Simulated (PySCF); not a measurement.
Geometry relaxation of C$_{2}$H$_{5}$AlO$_{2}$

System: C$_{2}$H$_{5}$AlO$_{2}$, SMILES C=[CH][Al]([OH])[OH].
Method: PBE0-D3(BJ)/def2-SVP geometry optimisation, gas phase (PySCF 2.14.0).

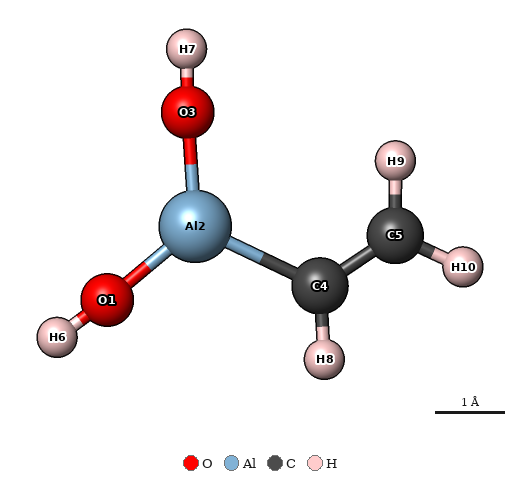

Fig. 1: The input geometry (ball-and-stick view, seen on its broad side; atoms are numbered from 1 in the order of the input). Sticks mark near contacts.

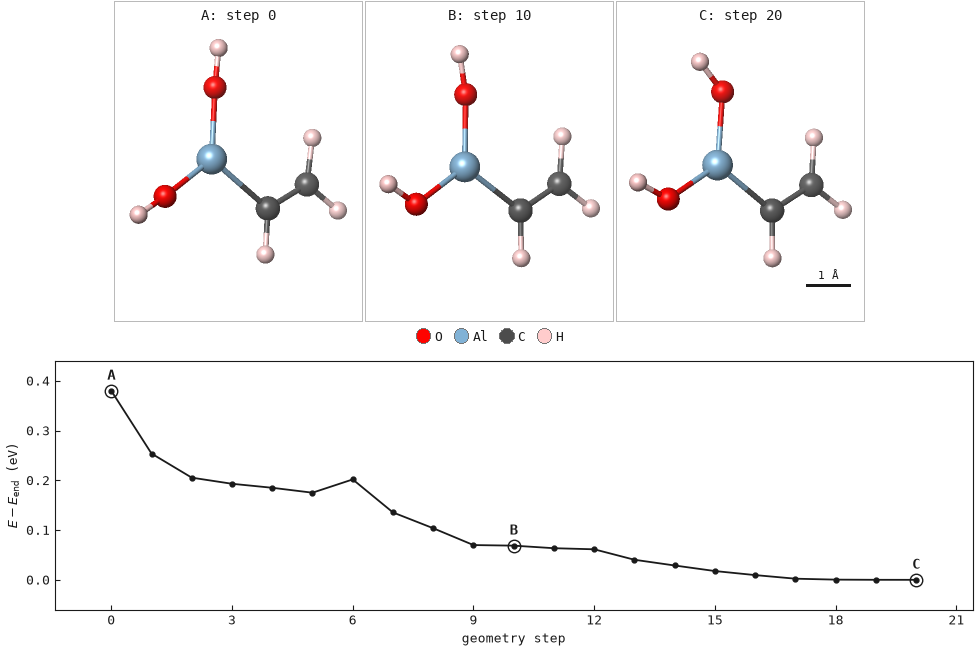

Fig. 2: Frames of the relaxation (ball-and-stick view, seen at a tilt) above the curves, on which the letters mark them (steps are counted from 0).

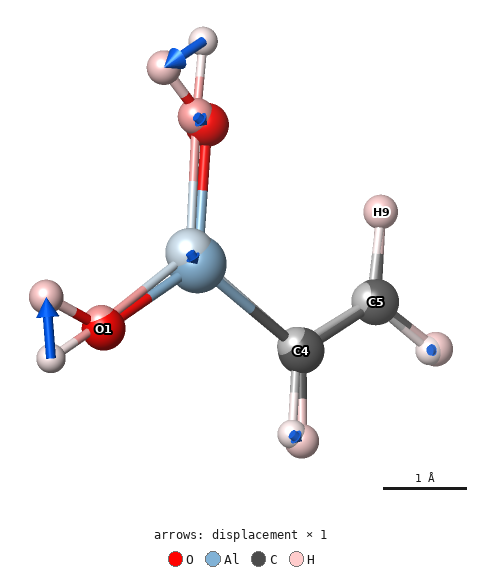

Fig. 3: Start (faint) and end (solid) with the displacements as blue arrows, at true length (ball-and-stick view, seen at a tilt). The two geometries are laid on each other by the best rigid fit. The atom that moves furthest after the best rigid fit is H6 (0.75 Å). Largest moves by element: H 0.75 Å, O 0.19 Å, Al 0.17 Å, C 0.08 Å. Among the contacts that change: Al2–C4 2.016 → 1.928 Å, O1–H6 0.910 → 0.957 Å, Al2–O3 1.660 → 1.701 Å, O3–H7 0.918 → 0.956 Å. Among the angles that change: Al2–O1–H6 176.7° → 128.8°, Al2–O3–H7 177.2° → 129.8°, O1–Al2–C4 114.8° → 119.6°. After 20 geometry steps the energy has fallen by 0.380 eV. Largest force component: 2.7 eV/Å at the start, 0.015 eV/Å at the end. (Atoms are counted from 1 in the order of the input.)

These pictures come from the run below.

The input
```
{"job": {"xc": "PBE0", "basis": "def2-SVP", "d3": "d3bj", "grid": 2, "kind": "geom", "shake": 0.01}, "charge": 0, "multiplicity": 1}
O     -0.120741    -2.469114     0.122441
Al    -0.521225    -0.847651     0.048681
O     -2.057789    -0.220823     0.045685
C      1.052956     0.407925    -0.043974
C      0.874939     1.715061    -0.111160
H      0.047341    -3.362925     0.155743
H     -2.890250     0.165349     0.053600
H      2.039387    -0.002782    -0.046592
H     -0.099327     2.189604    -0.082901
H      1.716261     2.399773    -0.140050
```

The first line tells a small driver script what to run in PySCF; the rest is the geometry in Å.

Command:
```bash
OMP_NUM_THREADS=1 python <driver script> task.json out
```

The program's output
```
step   0  E = -471.55201715  max force = 0.051737
step   1  E = -471.55665477  max force = 0.011387
step   2  E = -471.55843557  max force = 0.003561
step   3  E = -471.55888740  max force = 0.002938
step   4  E = -471.55918328  max force = 0.004332
step   5  E = -471.55954684  max force = 0.005739
step   6  E = -471.55856587  max force = 0.011532
step   7  E = -471.56100432  max force = 0.011060
step   8  E = -471.56217135  max force = 0.006622
step   9  E = -471.56341419  max force = 0.003426
step  10  E = -471.56345695  max force = 0.003287
step  11  E = -471.56364640  max force = 0.002532
step  12  E = -471.56372675  max force = 0.002796
step  13  E = -471.56449935  max force = 0.005333
step  14  E = -471.56492311  max force = 0.011308
step  15  E = -471.56533289  max force = 0.006052
step  16  E = -471.56563182  max force = 0.003974
step  17  E = -471.56589758  max force = 0.002395
step  18  E = -471.56596714  max force = 0.001887
step  19  E = -471.56598002  max force = 0.000546
step  20  E = -471.56598178  max force = 0.000298
optimisation converged
```

Trajectory as extended XYZ (Å, eV, eV/Å), 21 frames, from step=0 to step=20
```
10
Properties=species:S:1:pos:R:3:forces:R:3 step=0 energy=-12831.58397
O    -0.1207   -2.4691    0.1224   -0.6167   2.6604  -0.1076
Al   -0.5212   -0.8477    0.0487    1.2573   0.3822  -0.0418
O    -2.0578   -0.2208    0.0457    1.6225  -0.8305  -0.0090
C     1.0530    0.4079   -0.0440   -2.1128  -1.4858   0.0631
C     0.8749    1.7151   -0.1112    0.2544   0.7610   0.1662
H     0.0473   -3.3629    0.1557    0.3341  -2.4274   0.0940
H    -2.8902    0.1653    0.0536   -1.7095   0.7397   0.0184
H     2.0394   -0.0028   -0.0466    1.0684  -0.2714  -0.0198
H    -0.0993    2.1896   -0.0829   -0.4612   0.0892  -0.0717
H     1.7163    2.3998   -0.1401    0.3634   0.3828  -0.0917
10
Properties=species:S:1:pos:R:3:forces:R:3 step=1 energy=-12831.71016
O    -0.0592   -2.4348   -0.3992    0.3339  -0.2670  -0.0759
Al   -0.3584   -0.8068   -0.2847   -0.5726  -0.2860   0.4578
O    -1.9156   -0.2728   -0.5232   -0.1593   0.2447  -0.1183
C     0.9805    0.3975    0.3598    0.5855   0.2731  -0.3508
C     0.7833    1.7233    0.4430   -0.1189  -0.0688   0.1064
H     0.0000   -3.3778   -0.4666   -0.0712   0.0996  -0.0535
H    -2.7931    0.0711   -0.6153    0.1029  -0.0326  -0.0277
H     2.0194    0.0507    0.4992   -0.1449   0.0361   0.0530
H    -0.2139    2.1658    0.3141    0.0596  -0.0044  -0.0952
H     1.5925    2.4315    0.6625   -0.0150   0.0052   0.1040
10
Properties=species:S:1:pos:R:3:forces:R:3 step=2 energy=-12831.75862
O    -0.0336   -2.4552   -0.3835    0.0914   0.0316   0.0863
Al   -0.4146   -0.8502   -0.1575    0.0417   0.0898  -0.1831
O    -1.9252   -0.2306   -0.4932    0.0309  -0.0286   0.0812
C     0.9882    0.3867    0.3487    0.0551   0.0190  -0.1526
C     0.7712    1.7089    0.4255   -0.0479  -0.0577   0.1076
H     0.0587   -3.3854   -0.5264   -0.1129  -0.0239  -0.0197
H    -2.7714    0.1615   -0.6479   -0.0222  -0.0285   0.0062
H     2.0246    0.0450    0.4883   -0.0552  -0.0037   0.1142
H    -0.2260    2.1380    0.2664    0.0023  -0.0060   0.0095
H     1.5635    2.4287    0.6694    0.0168   0.0082  -0.0496
10
Properties=species:S:1:pos:R:3:forces:R:3 step=3 energy=-12831.77092
O    -0.0392   -2.4541   -0.3881    0.1511   0.0238   0.0586
Al   -0.3943   -0.8391   -0.1936   -0.0144   0.0092  -0.0422
O    -1.9168   -0.2320   -0.4931    0.0307   0.0269   0.0419
C     1.0069    0.3918    0.3301   -0.0234  -0.0287  -0.0923
C     0.7714    1.7088    0.4284   -0.0023  -0.0078   0.0416
H     0.0182   -3.3893   -0.5165   -0.1133  -0.0188  -0.0297
H    -2.7721    0.1476   -0.6271   -0.0180  -0.0208  -0.0038
H     2.0372    0.0508    0.5043   -0.0132   0.0113   0.0341
H    -0.2290    2.1267    0.2611    0.0032   0.0039  -0.0141
H     1.5530    2.4364    0.6842   -0.0002   0.0009   0.0059
10
Properties=species:S:1:pos:R:3:forces:R:3 step=4 energy=-12831.77897
O    -0.0372   -2.4548   -0.3903    0.2227   0.0084   0.0428
Al   -0.3729   -0.8320   -0.2244   -0.0979  -0.0562   0.0227
O    -1.9048   -0.2321   -0.4842    0.0079   0.0753   0.0021
C     1.0235    0.3975    0.3018   -0.0310  -0.0207  -0.0070
C     0.7725    1.7089    0.4275    0.0164   0.0289  -0.0186
H    -0.0379   -3.3929   -0.5131   -0.1256  -0.0119  -0.0369
H    -2.7692    0.1331   -0.5981   -0.0109  -0.0211  -0.0104
H     2.0459    0.0590    0.5151    0.0283   0.0024  -0.0086
H    -0.2243    2.1236    0.2334   -0.0055   0.0007   0.0010
H     1.5398    2.4373    0.7220   -0.0045  -0.0058   0.0129
10
Properties=species:S:1:pos:R:3:forces:R:3 step=5 energy=-12831.78886
O    -0.0245   -2.4575   -0.3868    0.2951  -0.0252   0.0363
Al   -0.3498   -0.8290   -0.2438   -0.1487  -0.0570   0.0415
O    -1.8839   -0.2213   -0.4707   -0.0034   0.0945  -0.0232
C     1.0475    0.4002    0.2712   -0.0597  -0.0281   0.1120
C     0.7702    1.7035    0.4233    0.0347   0.0523  -0.0591
H    -0.1203   -3.3903   -0.5174   -0.1547  -0.0099  -0.0430
H    -2.7559    0.1298   -0.5716   -0.0096  -0.0265  -0.0149
H     2.0632    0.0686    0.5219    0.0539   0.0053  -0.0688
H    -0.2284    2.1050    0.2115   -0.0031   0.0024   0.0041
H     1.5172    2.4384    0.7520   -0.0046  -0.0079   0.0151
10
Properties=species:S:1:pos:R:3:forces:R:3 step=6 energy=-12831.76217
O     0.0582   -2.4886   -0.3488    0.2883  -0.4510  -0.1164
Al   -0.2167   -0.8328   -0.3275   -0.0331   0.5459   0.1876
O    -1.7455   -0.1718   -0.3948   -0.1147   0.0629  -0.1668
C     1.1918    0.3933    0.1155   -0.3232  -0.0654   0.5930
C     0.7499    1.6287    0.3970    0.2004   0.2933  -0.2228
H    -0.6305   -3.1215   -0.5258   -0.2100  -0.3202  -0.0265
H    -2.6552    0.0829   -0.4441   -0.0282  -0.0559  -0.0361
H     2.1660    0.1116    0.5286    0.2195  -0.0133  -0.2970
H    -0.2532    1.9576    0.0977   -0.0060  -0.0036   0.0655
H     1.3706    2.3880    0.8919    0.0069   0.0073   0.0196
10
Properties=species:S:1:pos:R:3:forces:R:3 step=7 energy=-12831.82852
O     0.0383   -2.4925   -0.3674    0.3428  -0.1779  -0.0467
Al   -0.2745   -0.8368   -0.3008   -0.2707   0.1828   0.1062
O    -1.8269   -0.2400   -0.4296   -0.0210   0.1234  -0.0942
C     1.1097    0.4218    0.1651    0.0073   0.0312   0.5687
C     0.8056    1.7047    0.4218   -0.0513   0.0380  -0.2681
H    -0.5210   -3.2447   -0.5444   -0.1180   0.0057  -0.0123
H    -2.7397   -0.0041   -0.5080   -0.0055  -0.0517  -0.0268
H     2.0973    0.1038    0.5213    0.1451  -0.1122  -0.2553
H    -0.1765    2.1241    0.1705   -0.0199  -0.0002   0.0325
H     1.5232    2.4113    0.8612   -0.0088  -0.0390  -0.0040
10
Properties=species:S:1:pos:R:3:forces:R:3 step=8 energy=-12831.86028
O     0.0421   -2.4813   -0.3688    0.2401  -0.0793   0.0019
Al   -0.2928   -0.8279   -0.2515   -0.2158  -0.1022  -0.0399
O    -1.8354   -0.2187   -0.4339    0.0154   0.1160  -0.0335
C     1.1068    0.4085    0.2161   -0.0660  -0.0433   0.3405
C     0.7957    1.6979    0.4217    0.1097   0.0599  -0.1115
H    -0.4743   -3.2610   -0.5613   -0.0990   0.0900  -0.0038
H    -2.7435    0.0232   -0.5431   -0.0049  -0.0568  -0.0170
H     2.1146    0.0810    0.5086    0.0174   0.0438  -0.1568
H    -0.1997    2.1002    0.1948   -0.0051  -0.0494   0.0218
H     1.5218    2.4255    0.8070    0.0084   0.0212  -0.0019
10
Properties=species:S:1:pos:R:3:forces:R:3 step=9 energy=-12831.89410
O     0.0664   -2.4790   -0.3684    0.0101   0.0283   0.0136
Al   -0.3123   -0.8267   -0.2066   -0.0691  -0.1762  -0.0542
O    -1.8504   -0.2226   -0.4430    0.0322   0.1092   0.0218
C     1.0901    0.4003    0.2816    0.1071  -0.0402   0.0928
C     0.8257    1.7065    0.4345   -0.0656  -0.0390  -0.0459
H    -0.5324   -3.1937   -0.5875   -0.0035   0.0642   0.0029
H    -2.7651   -0.0330   -0.5948   -0.0121  -0.0675  -0.0148
H     2.1161    0.0591    0.4823   -0.0217   0.0420  -0.0325
H    -0.1847    2.0941    0.2543    0.0284   0.0846   0.0256
H     1.5818    2.4427    0.7373   -0.0058  -0.0054  -0.0093
10
Properties=species:S:1:pos:R:3:forces:R:3 step=10 energy=-12831.89526
O     0.0768   -2.4864   -0.3674   -0.1230   0.0635   0.0015
Al   -0.3196   -0.8345   -0.1948    0.0634  -0.0513   0.0009
O    -1.8597   -0.2411   -0.4469    0.0186   0.1113   0.0315
C     1.0808    0.3982    0.3016   -0.1273   0.0143  -0.0627
C     0.8386    1.7111    0.4391    0.1690   0.0505   0.0606
H    -0.5936   -3.1328   -0.5970    0.0561  -0.0524  -0.0065
H    -2.7806   -0.1046   -0.6184   -0.0201  -0.0742  -0.0169
H     2.1120    0.0563    0.4672   -0.0186   0.0290   0.0145
H    -0.1509    2.1624    0.2944   -0.0359  -0.1333  -0.0306
H     1.6316    2.4190    0.7120    0.0178   0.0427   0.0077
10
Properties=species:S:1:pos:R:3:forces:R:3 step=11 energy=-12831.90042
O     0.0664   -2.4803   -0.3673   -0.0454   0.0227   0.0110
Al   -0.3206   -0.8295   -0.1941    0.0366  -0.0634  -0.0178
O    -1.8583   -0.2290   -0.4441    0.0207   0.1302   0.0354
C     1.0856    0.3989    0.2991   -0.0283  -0.0133  -0.0199
C     0.8410    1.7107    0.4386    0.0090   0.0021   0.0084
H    -0.5743   -3.1553   -0.5961    0.0229  -0.0094  -0.0048
H    -2.7788   -0.0882   -0.6145   -0.0173  -0.0750  -0.0157
H     2.1154    0.0572    0.4707    0.0017   0.0055   0.0067
H    -0.1608    2.1295    0.2825   -0.0010  -0.0009  -0.0011
H     1.6198    2.4335    0.7149    0.0011   0.0015  -0.0021
10
Properties=species:S:1:pos:R:3:forces:R:3 step=12 energy=-12831.90260
O     0.0605   -2.4775   -0.3660   -0.0309   0.0080   0.0090
Al   -0.3234   -0.8268   -0.1935    0.0246  -0.0657  -0.0149
O    -1.8590   -0.2188   -0.4409    0.0197   0.1438   0.0361
C     1.0850    0.3980    0.2989    0.0083   0.0016  -0.0143
C     0.8451    1.7107    0.4382   -0.0267  -0.0055  -0.0014
H    -0.5735   -3.1580   -0.5959    0.0153  -0.0056  -0.0049
H    -2.7816   -0.0963   -0.6147   -0.0184  -0.0823  -0.0173
H     2.1145    0.0550    0.4686    0.0052  -0.0063   0.0068
H    -0.1574    2.1279    0.2828    0.0042   0.0199   0.0029
H     1.6250    2.4335    0.7121   -0.0014  -0.0079  -0.0020
10
Properties=species:S:1:pos:R:3:forces:R:3 step=13 energy=-12831.92362
O     0.0044   -2.4547   -0.3558    0.0523  -0.0910  -0.0103
Al   -0.3477   -0.8037   -0.1891    0.0377  -0.0810   0.0233
O    -1.8640   -0.1275   -0.4107   -0.0494   0.2462   0.0237
C     1.0798    0.3931    0.2933    0.2742   0.1088   0.0359
C     0.8795    1.7123    0.4341   -0.2738  -0.0562  -0.0648
H    -0.5804   -3.1721   -0.5957   -0.0339   0.0049  -0.0047
H    -2.7879   -0.1928   -0.6159   -0.0556  -0.1272  -0.0315
H     2.1063    0.0379    0.4509    0.0267  -0.0929   0.0036
H    -0.1254    2.1259    0.2849    0.0405   0.1595   0.0292
H     1.6707    2.4292    0.6938   -0.0188  -0.0712  -0.0044
10
Properties=species:S:1:pos:R:3:forces:R:3 step=14 energy=-12831.93516
O    -0.0798   -2.4234   -0.3447    0.0786  -0.1727  -0.0373
Al   -0.3843   -0.7712   -0.1837    0.2576  -0.0035   0.1153
O    -1.8743   -0.0083   -0.3730   -0.2360   0.1829  -0.0443
C     1.0685    0.3902    0.2842    0.5815   0.1889   0.0933
C     0.9147    1.7157    0.4272   -0.5131  -0.1012  -0.1209
H    -0.6001   -3.1817   -0.5975   -0.0765  -0.0177  -0.0093
H    -2.7317   -0.3475   -0.6105   -0.1826  -0.0683  -0.0432
H     2.0906    0.0190    0.4290    0.0497  -0.1760  -0.0006
H    -0.0899    2.1333    0.2867    0.0789   0.2977   0.0530
H     1.7217    2.4214    0.6721   -0.0382  -0.1300  -0.0060
10
Properties=species:S:1:pos:R:3:forces:R:3 step=15 energy=-12831.94631
O    -0.0617   -2.4336   -0.3507    0.1384  -0.1421  -0.0146
Al   -0.3659   -0.7798   -0.1871   -0.0266  -0.0204   0.0295
O    -1.8755   -0.0524   -0.3877   -0.0892   0.1917  -0.0080
C     1.0807    0.3959    0.2832    0.3112   0.1410   0.0767
C     0.8994    1.7178    0.4293   -0.2823  -0.0486  -0.0759
H    -0.5859   -3.1913   -0.5985   -0.0775   0.0159  -0.0052
H    -2.7634   -0.3116   -0.6161   -0.0145  -0.0951  -0.0138
H     2.1035    0.0308    0.4441    0.0144  -0.1091  -0.0132
H    -0.0980    2.1504    0.2824    0.0433   0.1421   0.0294
H     1.7022    2.4212    0.6909   -0.0170  -0.0753  -0.0050
10
Properties=species:S:1:pos:R:3:forces:R:3 step=16 energy=-12831.95444
O    -0.0819   -2.4285   -0.3521    0.1467  -0.1140  -0.0088
Al   -0.3669   -0.7709   -0.1829   -0.1026   0.0042   0.0088
O    -1.8832   -0.0392   -0.3854   -0.0271   0.1088  -0.0072
C     1.0873    0.4003    0.2858    0.2044   0.0944   0.0483
C     0.9038    1.7222    0.4298   -0.1959  -0.0340  -0.0513
H    -0.6049   -3.1853   -0.6054   -0.0724   0.0288  -0.0004
H    -2.7485   -0.3670   -0.6215    0.0272  -0.0533   0.0031
H     2.1091    0.0308    0.4451    0.0016  -0.0788  -0.0087
H    -0.0897    2.1642    0.2850    0.0297   0.0963   0.0210
H     1.7104    2.4209    0.6913   -0.0116  -0.0524  -0.0046
10
Properties=species:S:1:pos:R:3:forces:R:3 step=17 energy=-12831.96167
O    -0.0917   -2.4266   -0.3557    0.0775  -0.0292  -0.0114
Al   -0.3654   -0.7618   -0.1775   -0.1232   0.0085   0.0032
O    -1.8905   -0.0281   -0.3859    0.0563  -0.0343  -0.0085
C     1.0936    0.4059    0.2943    0.0696   0.0173  -0.0094
C     0.9080    1.7278    0.4332   -0.0691  -0.0221  -0.0126
H    -0.6558   -3.1516   -0.6188   -0.0306   0.0344   0.0111
H    -2.7161   -0.4464   -0.6296    0.0158   0.0182   0.0125
H     2.1134    0.0272    0.4460    0.0015  -0.0210   0.0072
H    -0.0811    2.1809    0.2946    0.0100   0.0438   0.0064
H     1.7210    2.4203    0.6892   -0.0080  -0.0156   0.0014
10
Properties=species:S:1:pos:R:3:forces:R:3 step=18 energy=-12831.96357
O    -0.0717   -2.4341   -0.3589    0.0203   0.0094  -0.0150
Al   -0.3577   -0.7673   -0.1790   -0.0971  -0.0121  -0.0003
O    -1.8857   -0.0441   -0.3917    0.0624  -0.0136   0.0007
C     1.0964    0.4068    0.2962    0.0031  -0.0094  -0.0236
C     0.9033    1.7275    0.4359   -0.0108  -0.0091   0.0021
H    -0.6741   -3.1292   -0.6216   -0.0013   0.0144   0.0134
H    -2.7211   -0.4429   -0.6327    0.0248   0.0023   0.0102
H     2.1161    0.0285    0.4498    0.0022   0.0028   0.0093
H    -0.0850    2.1821    0.2965    0.0009   0.0148   0.0003
H     1.7148    2.4202    0.6952   -0.0045   0.0005   0.0029
10
Properties=species:S:1:pos:R:3:forces:R:3 step=19 energy=-12831.96392
O    -0.0646   -2.4365   -0.3603    0.0011   0.0091  -0.0178
Al   -0.3564   -0.7704   -0.1823   -0.0281  -0.0005   0.0105
O    -1.8809   -0.0439   -0.3922    0.0203  -0.0071  -0.0068
C     1.0951    0.4065    0.2923   -0.0023  -0.0013  -0.0036
C     0.8986    1.7264    0.4358    0.0070   0.0006   0.0020
H    -0.6732   -3.1272   -0.6204   -0.0004  -0.0023   0.0105
H    -2.7183   -0.4391   -0.6306    0.0038  -0.0011   0.0045
H     2.1146    0.0300    0.4521    0.0023   0.0055   0.0011
H    -0.0883    2.1834    0.2941   -0.0024  -0.0053  -0.0028
H     1.7087    2.4184    0.7012   -0.0014   0.0024   0.0025
10
Properties=species:S:1:pos:R:3:forces:R:3 step=20 energy=-12831.96396
O    -0.0630   -2.4367   -0.3618    0.0002   0.0023  -0.0153
Al   -0.3555   -0.7712   -0.1818    0.0102  -0.0018   0.0092
O    -1.8780   -0.0437   -0.3927   -0.0021   0.0059  -0.0061
C     1.0962    0.4063    0.2925   -0.0054  -0.0040  -0.0024
C     0.8962    1.7256    0.4358    0.0029   0.0023   0.0012
H    -0.6719   -3.1278   -0.6201   -0.0010  -0.0039   0.0093
H    -2.7165   -0.4368   -0.6304   -0.0035  -0.0034   0.0022
H     2.1164    0.0322    0.4533    0.0001   0.0035   0.0017
H    -0.0920    2.1793    0.2923   -0.0015  -0.0021  -0.0002
H     1.7036    2.4204    0.7025    0.0000   0.0011   0.0003
```

Key numbers

```csv
quantity,value
outcome,converged
total energy,−471.565982 hartree
dipole moment,2.01 D
point group,Cs
hardware,"1 CPU thread, shared host"
wall time,82 s
peak memory,0.5 GiB
```

Hardware: one thread of Intel Xeon Platinum 8488C. The machine was shared with other jobs.
